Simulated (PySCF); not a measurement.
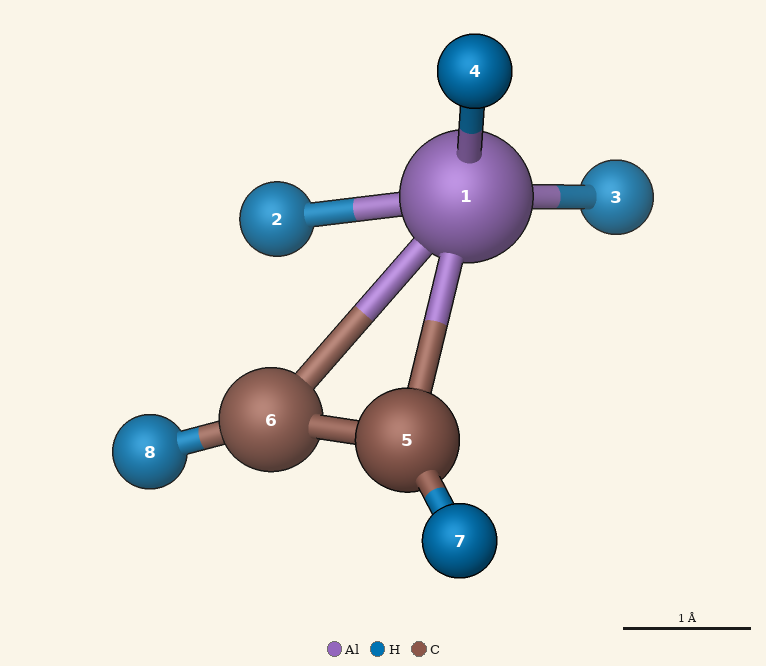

Simulated data, not a measurement (program: PySCF).

Orthographic view with a scale bar. Geometry: start.

Reconstruct the coordinates (Å) as seen: x to the right, y up, z towards the viewer, origin at the mean of the atomic positions.

```xyz
8
C2H5Al
Al   0.60   0.96  -0.13
H   -0.90   0.78  -0.82
H    1.79   0.95  -1.12
H    0.67   1.95   1.06
C    0.14  -0.98   0.52
C   -0.94  -0.81  -0.11
H    0.55  -1.77   1.10
H   -1.90  -1.07  -0.49
```

Run time: the PBE0-D4/def2-SVP run behind this (8 atoms in its input) took 65 s (wall time) on 4 threads of Arm Neoverse V1. The host was shared, so the time is rough.
